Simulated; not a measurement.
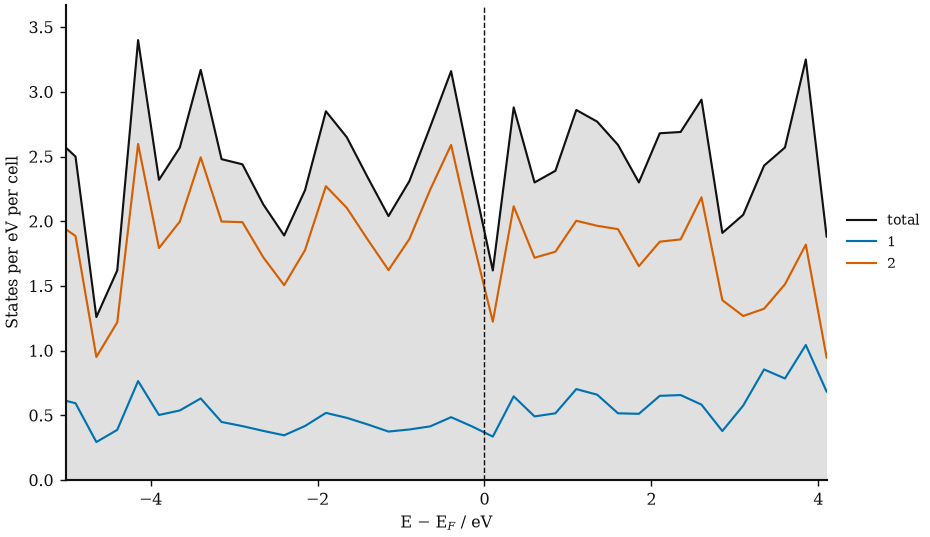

Density of states. Energies are counted from the Fermi level. The partial curves are projected on Löwdin-orthogonalised atomic shells.

Calculation on GaAs₂, space group P1, 6 atoms in the cell; a = 5.82 Å, b = 6.49 Å, c = 2.93 Å, α = 88.44°, β = 90.55°, γ = 90.64°.

Level of theory: DFT with r2SCAN, PAW plane waves, no spin polarisation, 3×3×6 k mesh, 500 eV cutoff.

> The numbered curves are projections. Which is which? The candidates: As, Ga.

1 is Ga; 2 is As.

> What is the density of states at the Fermi level?

It is a metal. The density of states at the Fermi level is about 2 per eV and cell (mean within 0.25 eV), or 0.33 per atom.

The structure was built from a prototype or by substitution, so it need not be a known phase. The atoms aren't at rest in this cell (largest force 8.7 eV/Å), so the relaxed material can differ. The cell is at 23 GPa in this functional.

Run time: the run behind this (6 atoms in its input) needed 7.3 s of wall time on 2 threads (processor not recorded). The program was a development build.
